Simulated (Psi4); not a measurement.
**How methods differ on CH6BN (SMILES CBN)**

CH6BN: 9 atoms, total charge 0, spin state singlet. As SMILES, `CBN`. The coordinates come from a PBE0-D4/def2-TZVP relaxation.

```xyz
9

C    -0.6653    0.7577   -0.5903
B     0.4594   -0.2829   -0.2562
N     0.5928   -0.8428    1.0107
H    -1.2919    0.3908   -1.4106
H    -0.2246    1.6922   -0.9543
H    -1.3199    0.9989    0.2523
H     1.2488   -0.6328   -1.0928
H     1.3062   -1.5110    1.2449
H    -0.0168   -0.6164    1.7792
```

Quantity: the energy change with the C1–H5 bond stretched from 1.095 to 2.410 Å, in eV. The values are calculated.

```tsv
level	kind	program	value (eV)	less CCSD(T)/cc-pVDZ	CPU time (all runs)
HF/cc-pVDZ (restricted)	Hartree–Fock	Psi4	5.43	+1.34	26 s
PBE/cc-pVDZ (restricted)	GGA	Psi4	4.35	+0.26	97 s
B3LYP/cc-pVDZ (restricted)	global hybrid	Psi4	4.58	+0.49	91 s
BHLYP/cc-pVDZ (restricted)	global hybrid	Psi4	5.07	+0.98	68 s
wB97X-V/cc-pVDZ (restricted)	range-separated hybrid	Psi4	5.05	+0.96	13 min
DSD-PBEP86/cc-pVDZ (density fitting for correlation) (restricted)	double hybrid	Psi4	4.81	+0.72	55 s
CCSD(T)/cc-pVDZ (restricted)	coupled cluster or CI	Psi4	4.09	0.00	76 s
CCSD/cc-pVDZ (restricted)	coupled cluster or CI	Psi4	4.37	+0.28	64 s
```

Differences are taken from CCSD(T)/cc-pVDZ (restricted) for orientation; it has basis-set and higher-order errors of its own. Its T1 diagnostic reaches 0.032, a sign that one reference may not serve. At this stretch a single reference begins to fail. The first shape isn't each level's own minimum. The values span 4.09 to 5.43 eV. Times are those of the runs behind each value, whatever else they computed, on shared processors: orders of magnitude only.

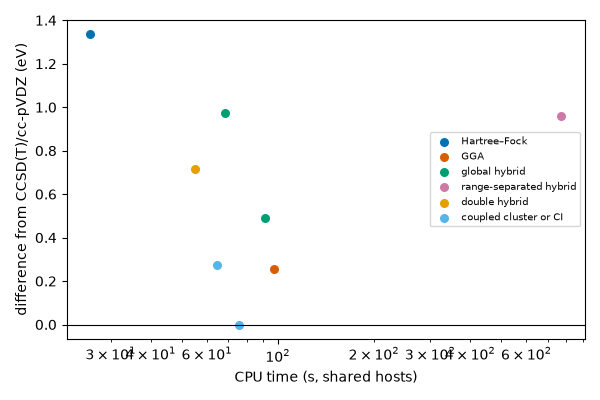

Difference from CCSD(T)/cc-pVDZ against processor time, one point a level.
